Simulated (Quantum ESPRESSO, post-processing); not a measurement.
# MgO, rock salt type, strained in the (001) plane, stepped through biaxial strain in the plane, part 5 of 5

Wanted: a table for MgO, rock salt type, strained in the (001) plane against biaxial strain in the plane, and what can be fitted to it.

Quantum ESPRESSO 7.5; plane-wave DFT, PBE, GBRV ultrasoft pseudopotentials.

So far. Step 9 (Relaxing cell and ions, 3 %):  The last row is no step: it is a fresh SCF in the final cell with a new plane-wave basis, +1 meV from the row before.

### 10. Self-consistent run, 3 %

m7.scf.in reads:

```
&control
  prefix = 'm7.scf'
  outdir = './out'
  pseudo_dir = './pseudo'
  calculation = 'scf'
  tprnfor = .true.
/
&system
  ibrav = 0
  nat = 4
  ntyp = 2
  ecutwfc = 40
  ecutrho = 200
  occupations = 'fixed'
  nbnd = 20
/
&electrons
  conv_thr = 1e-09
  mixing_beta = 0.6
  electron_maxstep = 120
/
ATOMIC_SPECIES
  Mg  24.3050  mg_pbe_v1.4.uspp.F.UPF
  O   15.9990  o_pbe_v1.2.uspp.F.UPF
CELL_PARAMETERS angstrom
  3.09764175800000 0.00000000000000 0.00000000000000
  0.00000000000000 3.09764175800000 0.00000000000000
  0.00000000000000 0.00000000000000 4.17513171400000
ATOMIC_POSITIONS crystal
  Mg  0.000000000000 0.000000000000 0.000000000000
  O   0.500000000000 0.500000000000 0.000000000000
  Mg  0.500000000000 0.500000000000 0.500000000000
  O   0.000000000000 0.000000000000 0.500000000000
K_POINTS automatic
  8 8 6 0 0 0
```

Command:

```console
> OMP_NUM_THREADS=1 mpirun -n 4 pw.x -nk 4 -in m7.scf.in > m7.scf.out
```

What it wrote:

```text
[banner, memory and clock lines left out]
Program PWSCF v.7.5 starts
[...]
Message from routine setup:
[...]
number of electrons       =        32.00
     number of Kohn-Sham states=           20
     kinetic-energy cutoff     =      40.0000  Ry
     charge density cutoff     =     200.0000  Ry
[...]
number of k points=    60
[...]
Dense  grid:    12931 G-vectors     FFT dimensions: (  27,  27,  36)
[...]
Starting wfcs are   18 randomized atomic wfcs +    2 random wfcs
[...]
estimated scf accuracy    <       0.76608875 Ry
[...]
estimated scf accuracy    <       0.38835628 Ry
[...]
estimated scf accuracy    <       0.00569483 Ry
[...]
estimated scf accuracy    <       0.00034889 Ry
[...]
estimated scf accuracy    <       0.00001779 Ry
[...]
estimated scf accuracy    <       0.00000114 Ry
[...]
estimated scf accuracy    <       0.00000038 Ry
[...]
estimated scf accuracy    <          2.5E-09 Ry
[...]
estimated scf accuracy    <          2.4E-09 Ry
[...]
highest occupied, lowest unoccupied level (ev):     7.0454   11.1158
!    total energy              =    -315.74284056 Ry
     estimated scf accuracy    <          2.7E-11 Ry
[...]
one-electron contribution =    -180.85011868 Ry
     hartree contribution      =      99.00565557 Ry
     xc contribution           =     -48.84970857 Ry
     ewald contribution        =    -185.04866888 Ry
     convergence has been achieved in  10 iterations
[...]
Total force =     0.000000     Total SCF correction =     0.000000
[...]
```

Run time: 4.2 s. Hardware: 4 MPI ranks of AMD EPYC 9R14 (Zen 4), shared host; peak memory 0.3 GiB; 16 s of CPU time.

Numbers from this step:

| Property | Result |
| --- | --- |
| free energy | -4295.9002 eV |
| conduction bottom, on the run's zero | 11.12 eV |
| gap by band count | 4.070 eV |

### 11. Complex band structure, 3 %

m7.cbs.in reads:

```
&inputcond
  outdir = './out'
  prefixl = 'm7.scf'
  band_file = 'm7.cbs'
  ikind = 0
  ewind = 4.0
  epsproj = 1e-05
  nz1 = 7
  energy0 = 7.05
  denergy = -0.15
/
3
  0.00000000 0.00000000 1.00000000
  0.50000000 0.00000000 1.00000000
  0.50000000 0.50000000 1.00000000
55
```

Command:

```console
> OMP_NUM_THREADS=1 mpirun -n 4 pwcond.x -in m7.cbs.in > m7.cbs.out
```

What it wrote:

```text
[banner, memory and clock lines left out]
Program PWCOND v.7.5 starts
[citation notice left out]

[...]
./out/m7.scf.save/

     IMPORTANT: XC functional enforced from input :
     Exchange-correlation= PBE
                           (   1   4   3   4   0   0   0)
     Any further DFT definition will be discarded
     Please, verify this is what you really want

     Check: negative core charge=   -0.000003
     Reading collected, re-writing distributed wavefunctions

===== INPUT FILE containing the left lead =====

     GEOMETRY:

[...]
0.4426772  -0.0000000   6.9000000
 Left moving states:
   k1(2pi/a)   k2(2pi/a)   E-Ef (eV)
  -0.4426779  -0.0000000   6.9000000
[... further energies and points left out ...]
---  E-Ef =   -0.9000000  k =    0.5000000   0.5000000
---  ie =         54  ik =          3
 Nchannels of the left tip =            0
 Right moving states:
   k1(2pi/a)   k2(2pi/a)   E-Ef (eV)
 Left moving states:
   k1(2pi/a)   k2(2pi/a)   E-Ef (eV)

---  E-Ef =   -1.0500000  k =    0.5000000   0.5000000
---  ie =         55  ik =          3
 Nchannels of the left tip =            0
 Right moving states:
   k1(2pi/a)   k2(2pi/a)   E-Ef (eV)
 Left moving states:
   k1(2pi/a)   k2(2pi/a)   E-Ef (eV)

[...]
```

Wall time 21 s (4 MPI ranks); peak memory 0.24 GiB; 82 s of CPU time.

K across = (0, 0) in the cell's reciprocal vectors; values within 0.0025 1/Å of each other count once, columns are sorted by size at each energy, a dash where no further value was kept. Im kz of the slowest decaying states against energy, zero at the highest filled level of the SCF mesh:

| energy (eV) | decay 1 (Å⁻¹) | decay 2 (Å⁻¹) | decay 3 (Å⁻¹) |
| --- | --- | --- | --- |
| -1.05 | 0.927 | 1.61 | 1.93 |
| 0.00 | 0.112 | 0.926 | 1.52 |
| 1.05 | 0.288 | 0.646 | 0.912 |
| 1.95 | 0.315 | 0.797 | 0.893 |
| 3.00 | 0.271 | 0.863 | 0.893 |
| 4.05 | 0.042 | 0.823 | 0.947 |
| 4.95 | 0.781 | 0.973 | 1.00 |
| 6.00 | 0.721 | 0.85 | 0.985 |
| 7.05 | 0.643 | 0.666 | 0.984 |

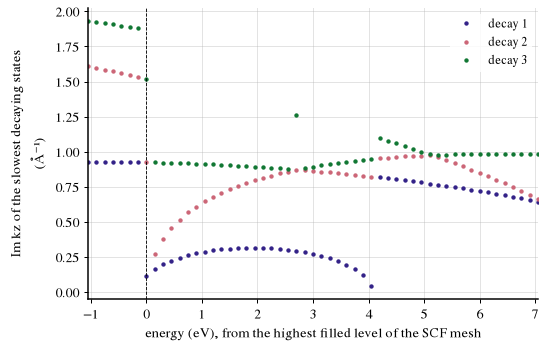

Im kz of the slowest decaying states against energy.

### 12. Variable-cell relaxation, 4 %

m8.relax.in reads:

```
&control
  prefix = 'm8.relax'
  outdir = './out'
  pseudo_dir = './pseudo'
  nstep = 40
  forc_conv_thr = 0.001
  calculation = 'vc-relax'
/
&system
  ibrav = 0
  nat = 4
  ntyp = 2
  ecutwfc = 50
  ecutrho = 250
  occupations = 'fixed'
/
&electrons
  conv_thr = 1e-10
  mixing_beta = 0.6
  electron_maxstep = 120
/
&ions
/
&cell
  cell_dofree = 'z'
  press_conv_thr = 0.3
/
ATOMIC_SPECIES
  Mg  24.3050  mg_pbe_v1.4.uspp.F.UPF
  O   15.9990  o_pbe_v1.2.uspp.F.UPF
CELL_PARAMETERS angstrom
  3.12771595032000 0.00000000000000 0.00000000000000
  0.00000000000000 3.12771595032000 0.00000000000000
  0.00000000000000 0.00000000000000 4.25313238300000
ATOMIC_POSITIONS crystal
  Mg  0.000000000000 0.000000000000 0.000000000000
  O   0.500000000000 0.500000000000 0.000000000000
  Mg  0.500000000000 0.500000000000 0.500000000000
  O   0.000000000000 0.000000000000 0.500000000000
K_POINTS automatic
  8 8 6 0 0 0
```

Command:

```console
> OMP_NUM_THREADS=1 mpirun -n 4 pw.x -nk 4 -in m8.relax.in > m8.relax.out
```

What it wrote:

```text
[banner, memory and clock lines left out]
Program PWSCF v.7.5 starts
[...]
Message from routine setup:
[...]
number of electrons       =        32.00
     number of Kohn-Sham states=           16
     kinetic-energy cutoff     =      50.0000  Ry
     charge density cutoff     =     250.0000  Ry
[...]
number of k points=    60
[...]
Dense  grid:    18617 G-vectors     FFT dimensions: (  30,  30,  45)
[...]
Starting wfcs are   18 randomized atomic wfcs
[...]
estimated scf accuracy    <       0.80872403 Ry
[...]
estimated scf accuracy    <       0.44640178 Ry
[...]
estimated scf accuracy    <       0.00652775 Ry
[...]
estimated scf accuracy    <       0.00251690 Ry
[...]
estimated scf accuracy    <       0.00037946 Ry
[...]
estimated scf accuracy    <       0.00000317 Ry
[...]
estimated scf accuracy    <       0.00001552 Ry
[...]
estimated scf accuracy    <       0.00000016 Ry
[...]
estimated scf accuracy    <       0.00000014 Ry
[...]
estimated scf accuracy    <          1.1E-09 Ry
[...]
highest occupied level (ev):     6.6229
!    total energy              =    -315.73947808 Ry
     estimated scf accuracy    <          6.6E-11 Ry
[...]
one-electron contribution =    -184.37949196 Ry
     hartree contribution      =     100.18658772 Ry
     xc contribution           =     -48.77379088 Ry
     ewald contribution        =    -182.77278296 Ry
     convergence has been achieved in  11 iterations
[...]
Total force =     0.000000     Total SCF correction =     0.000000
[...]
estimated scf accuracy    <       0.00003491 Ry
[...]
estimated scf accuracy    <       0.00000410 Ry
[...]
estimated scf accuracy    <       0.00000057 Ry
[...]
estimated scf accuracy    <       0.00000001 Ry
[...]
estimated scf accuracy    <          1.9E-09 Ry
[...]
estimated scf accuracy    <          4.5E-10 Ry
[...]
highest occupied level (ev):     6.7529
!    total energy              =    -315.74059416 Ry
     estimated scf accuracy    <          2.7E-12 Ry
[...]
one-electron contribution =    -183.41577785 Ry
     hartree contribution      =      99.87831914 Ry
     xc contribution           =     -48.79791063 Ry
     ewald contribution        =    -183.40522481 Ry
     convergence has been achieved in   7 iterations
[...]
Total force =     0.000000     Total SCF correction =     0.000000
[...]
estimated scf accuracy    <       0.00004632 Ry
[...]
estimated scf accuracy    <       0.00000596 Ry
[...]
estimated scf accuracy    <       0.00000141 Ry
[...]
estimated scf accuracy    <       0.00000001 Ry
[...]
estimated scf accuracy    <          3.4E-09 Ry
[...]
estimated scf accuracy    <          3.7E-10 Ry
[...]
estimated scf accuracy    <          3.1E-12 Ry
[...]
estimated scf accuracy    <          1.2E-11 Ry
[...]
highest occupied level (ev):     6.8985
!    total energy              =    -315.74105362 Ry
     estimated scf accuracy    <          1.4E-14 Ry
[...]
one-electron contribution =    -182.37321123 Ry
     hartree contribution      =      99.55301941 Ry
     xc contribution           =     -48.82587732 Ry
     ewald contribution        =    -184.09498448 Ry
     convergence has been achieved in   9 iterations
[...]
Total force =     0.000000     Total SCF correction =     0.000000
[...]
estimated scf accuracy    <       0.00000002 Ry
[...]
estimated scf accuracy    <          2.1E-09 Ry
[...]
estimated scf accuracy    <          4.8E-10 Ry
[...]
estimated scf accuracy    <          3.8E-12 Ry
[...]
highest occupied level (ev):     6.9011
!    total energy              =    -315.74105374 Ry
     estimated scf accuracy    <          9.2E-13 Ry
[...]
one-electron contribution =    -182.35504059 Ry
     hartree contribution      =      99.54742865 Ry
     xc contribution           =     -48.82638259 Ry
     ewald contribution        =    -184.10705922 Ry
     convergence has been achieved in   5 iterations
[...]
Total force =     0.000000     Total SCF correction =     0.000000
[...]
number of electrons       =        32.00
     number of Kohn-Sham states=           16
     kinetic-energy cutoff     =      50.0000  Ry
     charge density cutoff     =     250.0000  Ry
[...]
number of k points=    60
[...]
Dense  grid:    18287 G-vectors     FFT dimensions: (  30,  30,  40)
[...]
Starting wfcs are   18 randomized atomic wfcs
[...]
estimated scf accuracy    <       0.76463597 Ry
[...]
estimated scf accuracy    <       0.35681913 Ry
[...]
estimated scf accuracy    <       0.00557908 Ry
[...]
estimated scf accuracy    <       0.00203539 Ry
[...]
estimated scf accuracy    <       0.00055262 Ry
[...]
estimated scf accuracy    <       0.00000688 Ry
[...]
estimated scf accuracy    <       0.00000582 Ry
[...]
estimated scf accuracy    <       0.00000087 Ry
[...]
estimated scf accuracy    <       0.00000003 Ry
[...]
estimated scf accuracy    <          8.6E-09 Ry
[...]
estimated scf accuracy    <          1.1E-09 Ry
[...]
estimated scf accuracy    <          5.7E-11 Ry
[...]
estimated scf accuracy    <          1.0E-11 Ry
[...]
highest occupied level (ev):     6.9011
!    total energy              =    -315.74093210 Ry
     estimated scf accuracy    <          1.8E-13 Ry
[...]
one-electron contribution =    -182.35516665 Ry
     hartree contribution      =      99.54768175 Ry
     xc contribution           =     -48.82638798 Ry
     ewald contribution        =    -184.10705922 Ry
     convergence has been achieved in  14 iterations
[...]
Total force =     0.000000     Total SCF correction =     0.000000
[...]
```

Wall time 21 s (4 MPI ranks); peak memory 0.35 GiB; 81 s of CPU time.

Relaxation path:

| step | energy less that of the first step (eV) | largest force (eV/Å) | volume (Å³) |
| --- | --- | --- | --- |
| 1 | 0.0000 | 0.0000 | 41.61 |
| 2 | -0.0152 | 0.0000 | 41.14 |
| 3 | -0.0214 | 0.0000 | 40.63 |
| 4 | -0.0214 | 0.0000 | 40.62 |
| 5 | -0.0198 | 0.0000 | 40.62 |

| conventional cell, symmetrised | before | after | change |
| --- | --- | --- | --- |
| a (Å) | 3.128 | 3.128 | -0.0 % |
| b (Å) | 3.128 | 3.128 | -0.0 % |
| c (Å) | 4.253 | 4.152 | -2.4 % |
| volume (Å³/atom) | 10.40 | 10.15 | -2.4 % |

The relaxed structure:

```cif
data_structure
_symmetry_space_group_name_H-M 'P 1'
_symmetry_Int_Tables_number 1
_cell_length_a 3.1277
_cell_length_b 3.1277
_cell_length_c 4.1519
_cell_angle_alpha 90.000
_cell_angle_beta 90.000
_cell_angle_gamma 90.000
_cell_volume 40.62
loop_
_atom_site_label
_atom_site_type_symbol
_atom_site_fract_x
_atom_site_fract_y
_atom_site_fract_z
_atom_site_occupancy
Mg1 Mg 0.00000 0.00000 0.00000 1
O2 O 0.50000 0.50000 0.00000 1
Mg3 Mg 0.50000 0.50000 0.50000 1
O4 O 0.00000 0.00000 0.50000 1
```

 The last row is no step: it is a fresh SCF in the final cell with a new plane-wave basis, +2 meV from the row before.

Read from the output:

| Property | Result |
| --- | --- |
| free energy | -4295.8742 eV |
| valence top, on the run's zero | 6.901 eV |

### 13. Ground state, 4 %

m8.scf.in reads:

```
&control
  prefix = 'm8.scf'
  outdir = './out'
  pseudo_dir = './pseudo'
  calculation = 'scf'
  tprnfor = .true.
/
&system
  ibrav = 0
  nat = 4
  ntyp = 2
  ecutwfc = 40
  ecutrho = 200
  occupations = 'fixed'
  nbnd = 20
/
&electrons
  conv_thr = 1e-09
  mixing_beta = 0.6
  electron_maxstep = 120
/
ATOMIC_SPECIES
  Mg  24.3050  mg_pbe_v1.4.uspp.F.UPF
  O   15.9990  o_pbe_v1.2.uspp.F.UPF
CELL_PARAMETERS angstrom
  3.12771595000000 0.00000000000000 0.00000000000000
  0.00000000000000 3.12771595000000 0.00000000000000
  0.00000000000000 0.00000000000000 4.15191894700000
ATOMIC_POSITIONS crystal
  Mg  0.000000000000 0.000000000000 0.000000000000
  O   0.500000000000 0.500000000000 0.000000000000
  Mg  0.500000000000 0.500000000000 0.500000000000
  O   0.000000000000 0.000000000000 0.500000000000
K_POINTS automatic
  8 8 6 0 0 0
```

Command:

```console
> OMP_NUM_THREADS=1 mpirun -n 4 pw.x -nk 4 -in m8.scf.in > m8.scf.out
```

What it wrote:

```text
[banner, memory and clock lines left out]
Program PWSCF v.7.5 starts
[...]
Message from routine setup:
[...]
number of electrons       =        32.00
     number of Kohn-Sham states=           20
     kinetic-energy cutoff     =      40.0000  Ry
     charge density cutoff     =     200.0000  Ry
[...]
number of k points=    60
[...]
Dense  grid:    13075 G-vectors     FFT dimensions: (  27,  27,  36)
[...]
Starting wfcs are   18 randomized atomic wfcs +    2 random wfcs
[...]
estimated scf accuracy    <       0.77023697 Ry
[...]
estimated scf accuracy    <       0.40001458 Ry
[...]
estimated scf accuracy    <       0.00580286 Ry
[...]
estimated scf accuracy    <       0.00035448 Ry
[...]
estimated scf accuracy    <       0.00001843 Ry
[...]
estimated scf accuracy    <       0.00000103 Ry
[...]
estimated scf accuracy    <       0.00000002 Ry
[...]
estimated scf accuracy    <          2.5E-09 Ry
[...]
estimated scf accuracy    <          2.0E-09 Ry
[...]
highest occupied, lowest unoccupied level (ev):     6.9018   10.8326
!    total energy              =    -315.73991260 Ry
     estimated scf accuracy    <          1.2E-11 Ry
[...]
one-electron contribution =    -182.35843090 Ry
     hartree contribution      =      99.55271196 Ry
     xc contribution           =     -48.82713441 Ry
     ewald contribution        =    -184.10705924 Ry
     convergence has been achieved in  10 iterations
[...]
Total force =     0.000000     Total SCF correction =     0.000000
[...]
```

The job ended after 4.2 s (4 MPI ranks; peak memory 0.3 GiB; 16 s of CPU time).

This step gave:

- free energy: -4295.8604 eV
- valence top, on the run's zero: 6.902 eV
- conduction bottom, on the run's zero: 10.83 eV
- gap by band count: 3.931 eV

### 14. Complex bands with pwcond.x, 4 %

m8.cbs.in, as its differences from the input of step 11:

```diff
@@ -2,4 +2,4 @@
   outdir = './out'
-  prefixl = 'm7.scf'
-  band_file = 'm7.cbs'
+  prefixl = 'm8.scf'
+  band_file = 'm8.cbs'
   ikind = 0
```

Command:

```console
> OMP_NUM_THREADS=1 mpirun -n 4 pwcond.x -in m8.cbs.in > m8.cbs.out
```

What it wrote:

```text
[banner, memory and clock lines left out]
Program PWCOND v.7.5 starts
[citation notice left out]

[...]
./out/m8.scf.save/

     IMPORTANT: XC functional enforced from input :
     Exchange-correlation= PBE
                           (   1   4   3   4   0   0   0)
     Any further DFT definition will be discarded
     Please, verify this is what you really want

     Check: negative core charge=   -0.000003
     Reading collected, re-writing distributed wavefunctions

===== INPUT FILE containing the left lead =====

     GEOMETRY:

[...]
---  E-Ef =   -0.9000000  k =    0.5000000   0.5000000
---  ie =         54  ik =          3
 Nchannels of the left tip =            0
 Right moving states:
   k1(2pi/a)   k2(2pi/a)   E-Ef (eV)
 Left moving states:
   k1(2pi/a)   k2(2pi/a)   E-Ef (eV)

---  E-Ef =   -1.0500000  k =    0.5000000   0.5000000
---  ie =         55  ik =          3
 Nchannels of the left tip =            2
 Right moving states:
   k1(2pi/a)   k2(2pi/a)   E-Ef (eV)
  -0.0639893   0.0000000  -1.0500000
  -0.0639893   0.0000000  -1.0500000
 Left moving states:
   k1(2pi/a)   k2(2pi/a)   E-Ef (eV)
   0.0639894   0.0000000  -1.0500000
   0.0639894   0.0000000  -1.0500000

[...]
```

Run time: 21 s. Hardware: 4 MPI ranks; peak memory 0.24 GiB.

K across = (0, 0) in the cell's reciprocal vectors; values within 0.0025 1/Å of each other count once, columns are sorted by size at each energy, a dash where no further value was kept. Im kz of the slowest decaying states against energy, zero at the highest filled level of the SCF mesh:

| energy (eV) | decay 1 (Å⁻¹) | decay 2 (Å⁻¹) | decay 3 (Å⁻¹) |
| --- | --- | --- | --- |
| -1.05 | 0.901 | 1.60 | 1.91 |
| -0.60 | 0.904 | 1.56 | 1.88 |
| -0.15 | 0.044 | 0.904 | 1.52 |
| 0.00 | 0.13 | 0.903 | 1.51 |
| 0.45 | 0.231 | 0.454 | 0.9 |
| 0.90 | 0.28 | 0.606 | 0.895 |
| 1.35 | 0.304 | 0.705 | 0.888 |
| 1.80 | 0.312 | 0.775 | 0.878 |
| 2.25 | 0.305 | 0.829 | 0.868 |
| 2.70 | 0.283 | 0.855 | 0.87 |
| 3.30 | 0.221 | 0.836 | 0.911 |
| 3.75 | 0.125 | 0.819 | 0.934 |
| 4.20 | 0.801 | 0.953 | 1.08 |
| 4.65 | 0.781 | 0.966 | 1.02 |
| 5.10 | 0.758 | 0.964 | 0.977 |
| 5.55 | 0.733 | 0.899 | 0.984 |
| 6.15 | 0.696 | 0.806 | 0.989 |
| 6.60 | 0.664 | 0.728 | 0.989 |
| 7.05 | 0.628 | 0.64 | 0.988 |

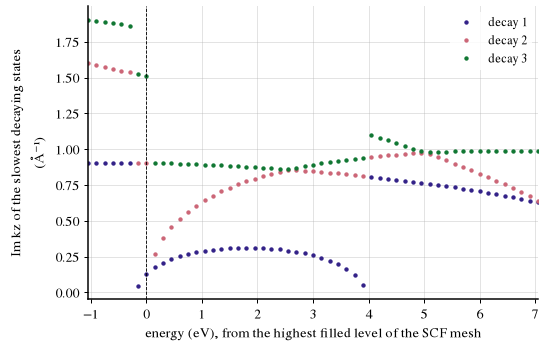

Im kz of the slowest decaying states, plotted against energy.

### 15. The series side by side

The series in one table, energies over the lowest:

| biaxial strain in the plane | energy (eV) | gap on the mesh (eV) | peak of the slowest decay at Γ (1/Å) | energy of that peak over the valence top (eV) |
| --- | --- | --- | --- | --- |
| -4 % | 0.1399 | 4.884 | 0.324 | 2.25 |
| -3 % | 0.0763 | 4.79 | 0.324 | 2.25 |
| -2 % | 0.0333 | 4.691 | 0.323 | 2.25 |
| -1 % | 0.0085 | 4.591 | 0.322 | 2.1 |
| 0 % | 0.0000 | 4.49 | 0.32 | 2.1 |
| 1 % | 0.0065 | 4.351 | 0.319 | 2.1 |
| 2 % | 0.0251 | 4.211 | 0.317 | 1.95 |
| 3 % | 0.0551 | 4.07 | 0.315 | 1.95 |
| 4 % | 0.0949 | 3.931 | 0.312 | 1.8 |

### 16. A check by hand

Within ±2 % E = 72.7 eV × ε². With E = V M ε² for equal strain along both axes, M = 72.7/38.47 Å³ × 160.2 = 303 GPa.

### 17. Results

```yaml
gap_on_the_mesh_at_minus_4_and_at_4: 4.88, 3.93 eV
peak_of_the_slowest_decay_at_gamma_at_minus_4_and_at_4: 0.32, 0.31 1/Å
energy_of_that_peak_over_the_valence_top_at_minus_4_and_at_4: 2.25, 1.80 eV
biaxial_modulus_with_c_free: 303 GPa
```

In words: The series holds 9 members; biaxial modulus, with c free: 303 GPa (PBE, GBRV ultrasoft). From -4 % to 4 % the gap on the mesh falls from 4.88 to 3.93 eV. From -4 % to 4 % the peak of the slowest decay at Γ falls from 0.32 to 0.31 1/Å. From -4 % to 4 % the energy of that peak over the valence top falls from 2.25 to 1.80 eV. Atoms keep their symmetric sites, so polar or tilted distortions are left out; semilocal gaps and decay constants are too small; no spin-orbit coupling; three points across.

[Logs are printed without paths, hosts, clocks, repeated set-up lines and the standing remarks that a program may print on its own settings, such as how far it seeks lower states.]

[Hosts, paths, dates, database ids (printed as entryN), source tags and the programs' standing remarks are cut or masked in the printed files.]

[Maps of the electrostatic potential energy from the unnamed code leave out the sawtooth potential of an applied field or a dipole correction, so their vacuum need not be flat; planar profiles and work functions include it.]
